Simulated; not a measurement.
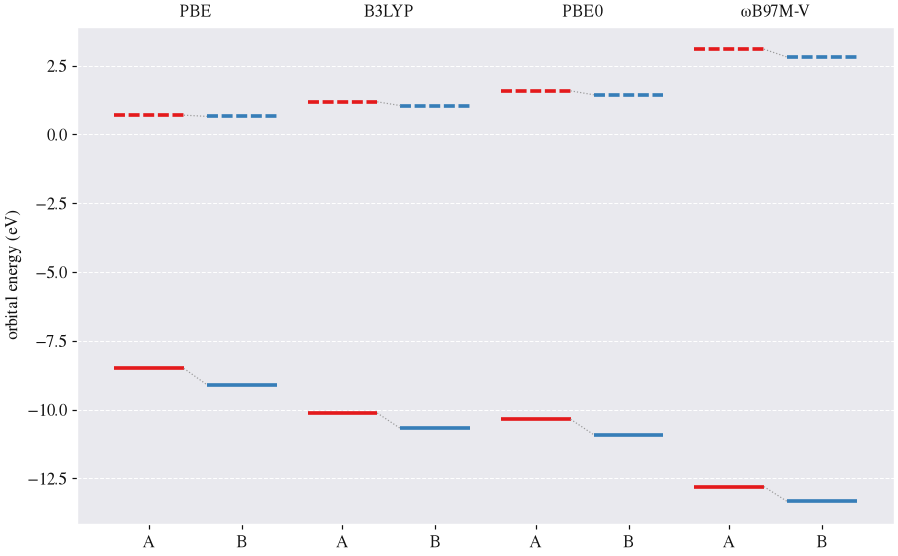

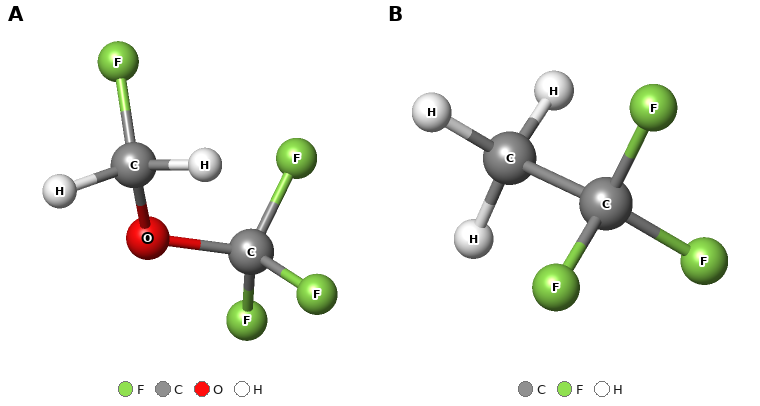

One change: A, C₂H₂F₄O (SMILES FCOC(F)(F)F), becomes B, C₂H₃F₃ (SMILES CC(F)(F)F). CH₂FO (bound through O) on C is replaced by CH₃. HOMO (solid) and LUMO (dashed) computed in def2-TZVPP at PBE0-D4/def2-TZVP geometries, both minima by their frequencies, gas phase. Empty levels above zero depend strongly on the basis.

What does the change do to HOMO and LUMO?

PBE: the HOMO falls by 0.60 eV, the LUMO falls by 0.04 eV, and the separation goes from 9.20 to 9.75 eV. B3LYP: the HOMO falls by 0.56 eV, the LUMO falls by 0.14 eV, and the separation goes from 11.31 to 11.73 eV. PBE0: the HOMO falls by 0.56 eV, the LUMO falls by 0.14 eV, and the separation goes from 11.93 to 12.35 eV. ωB97M-V: the HOMO falls by 0.54 eV, the LUMO falls by 0.29 eV, and the separation goes from 15.90 to 16.15 eV.

Do the functionals agree on the effect?

They agree on the direction for both levels; the HOMO shift lies between −0.60 and −0.54 eV and the LUMO shift between −0.29 and −0.04 eV, while the separations themselves differ by up to 6.7 eV between functionals.

Note: one conformer of each flexible molecule.
